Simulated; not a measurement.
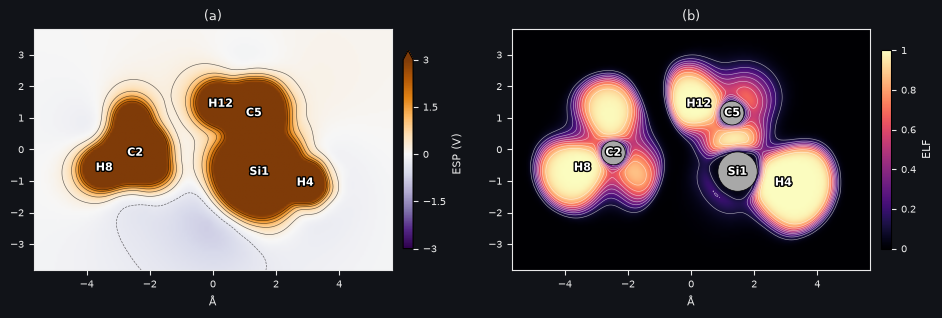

Figure 1: CH₆OSi···CH₄. (a) molecular electrostatic potential; (b) ELF on the plane of atoms H4, Si1 and C5. Grey discs cover the atomic cores in the ELF map.

The product side of a reaction path; geometry: PBE0-D4/def2-TZVP; a saddle point, not a minimum.

All numbers below come from RKS PBE0-D4/def2-TZVPP.

Input

```
crystal:
  periodic: [false, false, false]
  atoms:
    - {symbol: Si, position_ang: [-1.340602, 0.900620, 0.257989]}
    - {symbol: C, position_ang: [1.304078, -2.073852, 0.186570]}
    - {symbol: H, position_ang: [-1.981246, -0.410328, -0.008217]}
    - {symbol: H, position_ang: [-2.395750, 1.948725, 0.379918]}
    - {symbol: C, position_ang: [-0.184063, 1.360699, -1.127386]}
    - {symbol: H, position_ang: [0.951698, -1.402545, 0.969287]}
    - {symbol: O, position_ang: [-0.558970, 0.710532, 1.702278]}
    - {symbol: H, position_ang: [1.601780, -3.025453, 0.626631]}
    - {symbol: H, position_ang: [0.503344, -2.245852, -0.533156]}
    - {symbol: H, position_ang: [2.160264, -1.628876, -0.321310]}
    - {symbol: H, position_ang: [-0.734684, 1.434836, -2.069724]}
    - {symbol: H, position_ang: [0.598316, 0.607957, -1.247314]}
    - {symbol: H, position_ang: [0.293983, 2.326768, -0.944950]}
    - {symbol: H, position_ang: [-0.218147, 1.496771, 2.129384]}
basis:
  gaussian: {orbitals: def2-TZVPP}
hamiltonian: {xc: pbe0, dispersion: d4}
output: {orbitals: {seedname: orbitals}}
```

Launched as:

```sh
dft run in.yaml --threads 8 --pin off --events-out ev --progress --plain --max-ram 19148MiB
```

### What does the map show?

Atoms in the plane: Si, C and H. C–Si (1.86 Å): the ELF peaks at about 0.95 between the atoms, as expected for a covalent bond. C–H (1.09 Å): the ELF climbs to about 1 towards the hydrogen, as it does in any bond to H; an ordinary covalent bond to hydrogen. Si–H (1.49 Å): the ELF climbs to about 1 towards the hydrogen. Outside the dense part of the complex the potential is most negative (−0.7 V) near O7, which lies off the plane.

A run of the PBE0-D4/def2-TZVPP calculation behind this (14 atoms in its input) took 1.5 s of wall time on 8 threads of Arm Neoverse V2. The host was shared with other jobs. The program was a development build.
